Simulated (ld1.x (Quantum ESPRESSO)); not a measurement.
# Pseudopotential generation for Sm: PAW, PBE

Aim: build the potential from the settings below, then test how well it stands in for the atom: other configurations, scattering, ghost states and the plane-wave cutoff that it needs.

Method: ld1.x (Quantum ESPRESSO) 7.5, PBE, scalar-relativistic.

**1. Starting point**

Typed settings, in words:

| Property | Result |
| --- | --- |
| element | samarium (Sm, Z = 62) |
| type | PAW |
| frozen core | [Kr] |
| valence charge | 26 |
| reference configuration | 4d10 4f6 5s2 5p6 5d0 6s2 6p0 |
| partial waves | 5s (bound): rcut 2.00, rcutus 2.75 bohr; 6s (bound): rcut 2.00, rcutus 2.75 bohr; 5p (bound): rcut 2.80, rcutus 3.30 bohr; 6p (bound, empty): rcut 2.80, rcutus 3.30 bohr; 4d (bound): rcut 0.90, rcutus 1.10 bohr; 5d (bound, empty): rcut 0.90, rcutus 1.10 bohr; 4f (bound): rcut 1.20, rcutus 1.45 bohr; 4f channel at 1.55 Ry: rcut 1.20, rcutus 1.45 bohr |
| local potential | all-electron potential smoothed inside 1.30 bohr (lloc = -1) |
| core correction | Bessel-smoothed model core, default radius (core density twice the valence density) |
| augmentation charge | BG, radius 0.90 bohr |

The nodes and maxima of the atom's own shells, from an earlier all-electron run, set the scale for the radii.

All-electron outer shells of the reference configuration (PBE, scalar-relativistic, ld1.x):

```json
{"shell": "4s", "level (eV)": "-332.09", "outermost node (bohr)": "0.30", "outermost maximum (bohr)": "0.54"}
{"shell": "4p", "level (eV)": "-247.47", "outermost node (bohr)": "0.30", "outermost maximum (bohr)": "0.56"}
{"shell": "4d", "level (eV)": "-128.80", "outermost node (bohr)": "0.28", "outermost maximum (bohr)": "0.59"}
{"shell": "5s", "level (eV)": "-43.27", "outermost node (bohr)": "0.69", "outermost maximum (bohr)": "1.27"}
{"shell": "5p", "level (eV)": "-23.23", "outermost node (bohr)": "0.73", "outermost maximum (bohr)": "1.43"}
{"shell": "6s", "level (eV)": "-3.58", "outermost node (bohr)": "1.70", "outermost maximum (bohr)": "3.66"}
{"shell": "4f", "level (eV)": "-2.47", "outermost node (bohr)": "–", "outermost maximum (bohr)": "0.61"}
{"shell": "5d", "level (eV)": "-1.68", "outermost node (bohr)": "0.84", "outermost maximum (bohr)": "2.17"}
{"shell": "6p", "level (eV)": "-1.21", "outermost node (bohr)": "2.06", "outermost maximum (bohr)": "4.94"}
```

**2. Generating the potential**

Input file Sm.in:

```
 &input
   title='Sm', zed=62., rel=1, dft='PBE', iswitch=3,
   config='[Xe] 4f6 5d0 6s2 6p0',
   nld=4, rlderiv=3.60, eminld=-11.0, emaxld=5.0, deld=0.04
 /
 &inputp
   pseudotype=3, lpaw=.true., tm=.true., lloc=-1, rcloc=1.30,
   nlcc=.true., new_core_ps=.true.,
   which_augfun='BG', rmatch_augfun=0.90,
   file_pseudopw='Sm.UPF', file_wfcaegen='ae.wfc', file_wfcncgen='nc.wfc', file_beta='beta', file_chi='chi', file_wfcusgen='us.wfc'
 /
8
5S  1  0   2.00   0.00  2.00  2.75  0.0
6S  2  0   2.00   0.00  2.00  2.75  0.0
5P  2  1   6.00   0.00  2.80  3.30  0.0
6P  3  1   0.00   0.00  2.80  3.30  0.0
4D  3  2  10.00   0.00  0.90  1.10  0.0
5D  4  2   0.00   0.00  0.90  1.10  0.0
4F  4  3   6.00   0.00  1.20  1.45  0.0
4F  4  3   0.00   1.55  1.20  1.45  0.0
 &test
   configts(1)='4d10 4f6 5s2 5p6 5d0 6s2 6p0'
 /
```

Command:

```bash
$ ld1.x < Sm.in > Sm.out
```

What the program wrote to Sm.out (without the banner and most projector matrices):

```text
     Program LD1 v.7.5
     --------------------------- All-electron run ----------------------------

     Sm
     scalar relativistic calculation

     atomic number is 62.00
     dft =PBE   lsd =0 sic =0 latt =0  beta=0.20 tr2=1.0E-14
     Exchange-correlation= PBE
                           (   1   4   3   4   0   0   0)
     mesh =1259 r(mesh) =  99.27220 a.u. xmin = -7.00 dx = 0.01250
     1 Ry =  13.60569312 eV, c = 137.03599908

     n l     nl                  e(Ry)          e(Ha)          e(eV)
     1 0     1S 1( 2.00)     -3430.9348     -1715.4674    -46680.2466
     2 0     2S 1( 2.00)      -560.6449      -280.3224     -7627.9623
     2 1     2P 1( 6.00)      -500.0836      -250.0418     -6803.9843
     3 0     3S 1( 2.00)      -122.8350       -61.4175     -1671.2552
     3 1     3P 1( 6.00)      -103.9062       -51.9531     -1413.7157
     4 0     4S 1( 2.00)       -24.4078       -12.2039      -332.0844
     4 1     4P 1( 6.00)       -18.1886        -9.0943      -247.4685
     3 2     3D 1(10.00)       -78.2939       -39.1469     -1065.2424
     5 0     5S 1( 2.00)        -3.1802        -1.5901       -43.2685
     5 1     5P 1( 6.00)        -1.7074        -0.8537       -23.2302
     4 2     4D 1(10.00)        -9.4665        -4.7333      -128.7985
     4 3     4F 1( 6.00)        -0.1815        -0.0908        -2.4700
     5 2     5D 1( 0.00)        -0.1236        -0.0618        -1.6818
     6 0     6S 1( 2.00)        -0.2633        -0.1316        -3.5822
     6 1     6P 1( 0.00)        -0.0888        -0.0444        -1.2080

     final scf error:  7.8E-15 reached in  28 iterations

     Etot =  -20854.432852 Ry,  -10427.216426 Ha, -283739.013644 eV

     Ekin =   22293.799343 Ry,   11146.899671 Ha,  303322.592400 eV
     Encl =  -50769.955657 Ry,  -25384.977828 Ha, -690760.436536 eV
     Eh   =    8092.225354 Ry,    4046.112677 Ha,  110100.334842 eV
     Exc  =    -470.501892 Ry,    -235.250946 Ha,   -6401.504350 eV

     normalization and overlap integrals

     s(1S/1S) =  1.000000  <r> =   0.0227  <r2> =    0.0007  r(max) =   0.0144
     s(2S/2S) =  1.000000  <r> =   0.0970  <r2> =    0.0111  r(max) =   0.0819
     s(2P/2P) =  1.000000  <r> =   0.0855  <r2> =    0.0089  r(max) =   0.0662
     s(3S/3S) =  1.000000  <r> =   0.2549  <r2> =    0.0742  r(max) =   0.2341
     s(3P/3P) =  1.000000  <r> =   0.2533  <r2> =    0.0743  r(max) =   0.2283
     s(4S/4S) =  1.000000  <r> =   0.5791  <r2> =    0.3785  r(max) =   0.5408
     s(4P/4P) =  1.000000  <r> =   0.6132  <r2> =    0.4276  r(max) =   0.5615
     s(3D/3D) =  1.000000  <r> =   0.2310  <r2> =    0.0627  r(max) =   0.1869
     s(5S/5S) =  1.000000  <r> =   1.4099  <r2> =    2.2375  r(max) =   1.2654
     s(5P/5P) =  1.000000  <r> =   1.6611  <r2> =    3.1415  r(max) =   1.4339
     s(4D/4D) =  1.000000  <r> =   0.6707  <r2> =    0.5221  r(max) =   0.5903
     s(4F/4F) =  1.000000  <r> =   1.0194  <r2> =    1.4728  r(max) =   0.6129
     s(5D/5D) =  1.000000  <r> =   3.3473  <r2> =   14.1568  r(max) =   2.1660
     s(6S/6S) =  1.000000  <r> =   4.3206  <r2> =   21.2266  r(max) =   3.6615
     s(6P/6P) =  1.000000  <r> =   6.0658  <r2> =   42.3694  r(max) =   4.9425

     ------------------------ End of All-electron run ------------------------

     --------------------- Generating PAW atomic setup --------------------

      Generating local potential from pseudized AE potential:
      Matching radius rcloc =   1.3000

      Local pseudo, rcloc= 1.314 Estimated cut-off energy=    14.35 Ry

      Computing core charge for nlcc:

       r > 0.40 : true rho core
      Core charge pseudized with two Bessel functions
      Integrated core pseudo-charge :  22.64
      Wfc-us  5S rcutus= 2.781  Estimated cut-off energy=     7.49 Ry
      Wfc-us  6S rcutus= 2.781  Estimated cut-off energy=    15.26 Ry
      Wfc-us  5P rcutus= 3.313  Estimated cut-off energy=     8.07 Ry
      Wfc-us  6P rcutus= 3.313  Estimated cut-off energy=    15.15 Ry
      Wfc-us  4D rcutus= 1.103  Estimated cut-off energy=   100.48 Ry
      Wfc-us  5D rcutus= 1.103  Estimated cut-off energy=   176.56 Ry
      Wfc-us  4F rcutus= 1.452  Estimated cut-off energy=    75.07 Ry
      Wfc-us  4F rcutus= 1.452  Estimated cut-off energy=   121.38 Ry

     Required augmentation: BG   radius:    0.900000
     Message from routine us2paw:
     WARNING: using Bloechl style augmentation functions is not a good idea, as analytical overlap are not implemented in pwscf: use BESSEL or GAUSS instead.
     Message from routine us2paw:
     WARNING: using Bloechl style augmentation functions is not a good idea, as analytical overlap are not implemented in pwscf: use BESSEL or GAUSS instead.
     Message from routine us2paw:
     WARNING: using Bloechl style augmentation functions is not a good idea, as analytical overlap are not implemented in pwscf: use BESSEL or GAUSS instead.
     Message from routine us2paw:
     WARNING: using Bloechl style augmentation functions is not a good idea, as analytical overlap are not implemented in pwscf: use BESSEL or GAUSS instead.
     [... 1 repeated line left out ...]
     WARNING: using Bloechl style augmentation functions is not a good idea, as analytical overlap are not implemented in pwscf: use BESSEL or GAUSS instead.
     [... 1 repeated line left out ...]
     WARNING: using Bloechl style augmentation functions is not a good idea, as analytical overlap are not implemented in pwscf: use BESSEL or GAUSS instead.
     [... 1 repeated line left out ...]
     WARNING: using Bloechl style augmentation functions is not a good idea, as analytical overlap are not implemented in pwscf: use BESSEL or GAUSS instead.
     [... 1 repeated line left out ...]
     WARNING: using Bloechl style augmentation functions is not a good idea, as analytical overlap are not implemented in pwscf: use BESSEL or GAUSS instead.
     [... 1 repeated line left out ...]
     WARNING: using Bloechl style augmentation functions is not a good idea, as analytical overlap are not implemented in pwscf: use BESSEL or GAUSS instead.
     [... 1 repeated line left out ...]
     WARNING: using Bloechl style augmentation functions is not a good idea, as analytical overlap are not implemented in pwscf: use BESSEL or GAUSS instead.
     [... 1 repeated line left out ...]
     WARNING: using Bloechl style augmentation functions is not a good idea, as analytical overlap are not implemented in pwscf: use BESSEL or GAUSS instead.
     [... 1 repeated line left out ...]
     WARNING: using Bloechl style augmentation functions is not a good idea, as analytical overlap are not implemented in pwscf: use BESSEL or GAUSS instead.
     [... 1 repeated line left out ...]
     WARNING: using Bloechl style augmentation functions is not a good idea, as analytical overlap are not implemented in pwscf: use BESSEL or GAUSS instead.
     [... 1 repeated line left out ...]
     WARNING: using Bloechl style augmentation functions is not a good idea, as analytical overlap are not implemented in pwscf: use BESSEL or GAUSS instead.
     [... 1 repeated line left out ...]
     WARNING: using Bloechl style augmentation functions is not a good idea, as analytical overlap are not implemented in pwscf: use BESSEL or GAUSS instead.
     [... 1 repeated line left out ...]
     WARNING: using Bloechl style augmentation functions is not a good idea, as analytical overlap are not implemented in pwscf: use BESSEL or GAUSS instead.
     [... 1 repeated line left out ...]
     WARNING: using Bloechl style augmentation functions is not a good idea, as analytical overlap are not implemented in pwscf: use BESSEL or GAUSS instead.
     [... 1 repeated line left out ...]
     WARNING: using Bloechl style augmentation functions is not a good idea, as analytical overlap are not implemented in pwscf: use BESSEL or GAUSS instead.
     [... 1 repeated line left out ...]
     WARNING: using Bloechl style augmentation functions is not a good idea, as analytical overlap are not implemented in pwscf: use BESSEL or GAUSS instead.
     [... 1 repeated line left out ...]
     WARNING: using Bloechl style augmentation functions is not a good idea, as analytical overlap are not implemented in pwscf: use BESSEL or GAUSS instead.
     [... 1 repeated line left out ...]
     WARNING: using Bloechl style augmentation functions is not a good idea, as analytical overlap are not implemented in pwscf: use BESSEL or GAUSS instead.
     [... 1 repeated line left out ...]
     WARNING: using Bloechl style augmentation functions is not a good idea, as analytical overlap are not implemented in pwscf: use BESSEL or GAUSS instead.
     [... 1 repeated line left out ...]
     WARNING: using Bloechl style augmentation functions is not a good idea, as analytical overlap are not implemented in pwscf: use BESSEL or GAUSS instead.
     [... 1 repeated line left out ...]
     WARNING: using Bloechl style augmentation functions is not a good idea, as analytical overlap are not implemented in pwscf: use BESSEL or GAUSS instead.
     [... 1 repeated line left out ...]
     WARNING: using Bloechl style augmentation functions is not a good idea, as analytical overlap are not implemented in pwscf: use BESSEL or GAUSS instead.
     [... 1 repeated line left out ...]
     WARNING: using Bloechl style augmentation functions is not a good idea, as analytical overlap are not implemented in pwscf: use BESSEL or GAUSS instead.
     [... 1 repeated line left out ...]
     WARNING: using Bloechl style augmentation functions is not a good idea, as analytical overlap are not implemented in pwscf: use BESSEL or GAUSS instead.
     [... 1 repeated line left out ...]
     WARNING: using Bloechl style augmentation functions is not a good idea, as analytical overlap are not implemented in pwscf: use BESSEL or GAUSS instead.
     [... 1 repeated line left out ...]
     WARNING: using Bloechl style augmentation functions is not a good idea, as analytical overlap are not implemented in pwscf: use BESSEL or GAUSS instead.
     Gaussians generated with zeta:    40.817901

     Estimated PAW energy =-1043.704397 Ryd

     The PAW screened D coefficients
     4.95258     6.72422     0.00000     0.00000     0.00000     0.00000
     0.00000     0.00000
     6.72422     6.48334     0.00000     0.00000     0.00000     0.00000
     0.00000     0.00000
     0.00000     0.00000    -0.61146     1.32425     0.00000     0.00000
     0.00000     0.00000
     0.00000     0.00000     1.32425     1.85801     0.00000     0.00000
     0.00000     0.00000
     0.00000     0.00000     0.00000     0.00000    -9.95197    -1.86879
     0.00000     0.00000
     0.00000     0.00000     0.00000     0.00000    -1.86879    -2.04210
     0.00000     0.00000
     0.00000     0.00000     0.00000     0.00000     0.00000     0.00000
    -1.64789    -1.09555
     0.00000     0.00000     0.00000     0.00000     0.00000     0.00000
    -1.09555    -1.67134

     The PAW descreened D coefficients (US)
    15.44178   -34.23692     0.00000     0.00000     0.00000     0.00000
     0.00000     0.00000
   -34.23692   -35.89809     0.00000     0.00000     0.00000     0.00000
     0.00000     0.00000
     0.00000     0.00000    62.78567   -23.52403     0.00000     0.00000
     0.00000     0.00000
     0.00000     0.00000   -23.52403   -40.13443     0.00000     0.00000
     0.00000     0.00000
     0.00000     0.00000     0.00000     0.00000    29.80960    -6.44188
     0.00000     0.00000
     0.00000     0.00000     0.00000     0.00000    -6.44188    -7.95190
     0.00000     0.00000
     0.00000     0.00000     0.00000     0.00000     0.00000     0.00000
    48.60580    23.75192
     0.00000     0.00000     0.00000     0.00000     0.00000     0.00000
    23.75192     8.79021

     ------------------- End of pseudopotential generation -------------------

     [... the all-electron block is printed once more ...]


     Computing logarithmic derivative in   3.59353
     Computing logarithmic derivative in   3.59353
     Computing the partial wave expansion
     R is outside the sphere for l=    0 j= 0.00
     R is outside the sphere for l=    0 j= 0.00
     R is outside the sphere for l=    1 j= 0.00
     R is outside the sphere for l=    1 j= 0.00
     R is outside the sphere for l=    2 j= 0.00
     R is outside the sphere for l=    2 j= 0.00
     R is outside the sphere for l=    3 j= 0.00
     R is outside the sphere for l=    3 j= 0.00

     ---------------------- Testing the pseudopotential ----------------------

     Sm
     scalar relativistic calculation

     atomic number is 62.00   valence charge is 26.00
     dft = SLA  PW   PBX  PBC   lsd =0 sic =0 latt =0  beta=0.20 tr2=1.0E-14
     mesh =1259 r(mesh) =  99.27220 xmin = -7.00 dx = 0.01250

     n l     nl             e AE (Ry)        e PS (Ry)    De AE-PS (Ry)
     3 2     4D   1(10.00)       -9.46651       -9.46667        0.00015
     4 3     4F   1( 6.00)       -0.18154       -0.18167        0.00013
     1 0     5S   1( 2.00)       -3.18018       -3.18028        0.00010
     2 1     5P   1( 6.00)       -1.70739       -1.70747        0.00008
     4 2     5D   1( 0.00)       -0.12361       -0.12363        0.00002
     2 0     6S   1( 2.00)       -0.26329       -0.26332        0.00003
     3 1     6P   1( 0.00)       -0.08879       -0.08881        0.00003

     eps = 8.9E-15  iter = 20

     Etot =  -20854.432852 Ry,  -10427.216426 Ha, -283739.013644 eV
     Etotps = -1043.704397 Ry,    -521.852198 Ha,  -14200.321736 eV

     Ekin =     941.431280 Ry,     470.715640 Ha,   12808.825085 eV
     Encl =   -2054.489942 Ry,   -1027.244971 Ha,  -27952.759673 eV
     Ehrt =     539.855876 Ry,     269.927938 Ha,    7345.113384 eV
     Ecxc =    -470.501611 Ry,    -235.250805 Ha,   -6401.500533 eV
     (Ecc =    -119.766569 Ry,     -59.883284 Ha,   -1629.507179 eV)

     ---------------------- End of pseudopotential test ----------------------
```

Run time: 2.9 s. Hardware: 1 thread of Neoverse-V2, shared host. This counts the later configuration tests of the new file too.

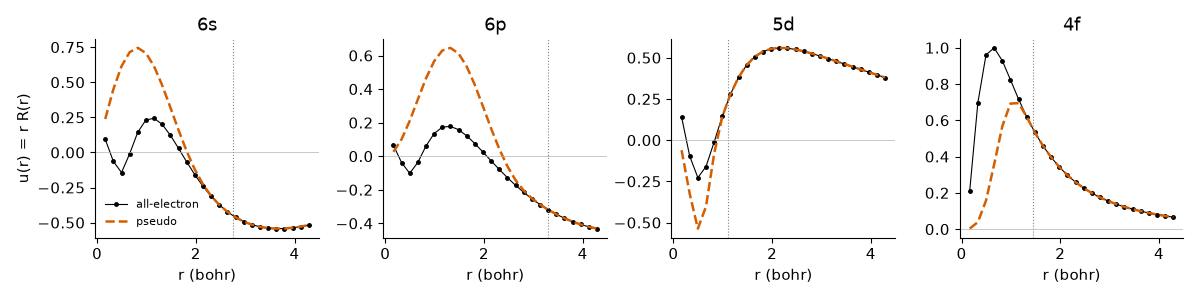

All-electron and pseudo partial waves (6s, 6p, 5d, 4f), with the matching radii dotted. The curves join 26 sampled radii, too few to resolve the innermost nodes.

[end of part 1 of 2]
